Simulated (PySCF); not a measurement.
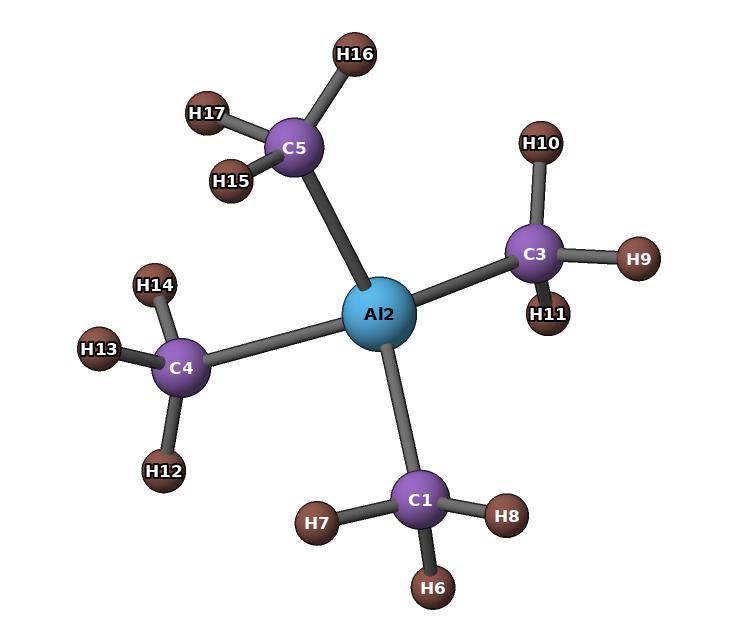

The questions are on isotropic NMR shieldings of the H atoms. State: charge −1, singlet. Geometry: a frame of a GFN2-xTB molecular-dynamics simulation, not a minimum. Level of theory: GIAO PBE0/pcSseg-1 NMR shielding, non-relativistic, gas phase (PySCF 2.14.0).

List the isotropic NMR shieldings of the H atoms.

| atom | σ (ppm) |
| --- | --- |
| H6 | 32.22 |
| H7 | 31.99 |
| H8 | 32.69 |
| H9 | 32.63 |
| H10 | 33.60 |
| H11 | 32.74 |
| H12 | 33.65 |
| H13 | 33.64 |
| H14 | 33.35 |
| H15 | 32.43 |
| H16 | 33.09 |
| H17 | 30.57 |

Timing: the PBE0/pcSseg-1 NMR shielding run behind this (17 atoms in its input) took 30 s on one thread (processor not recorded).
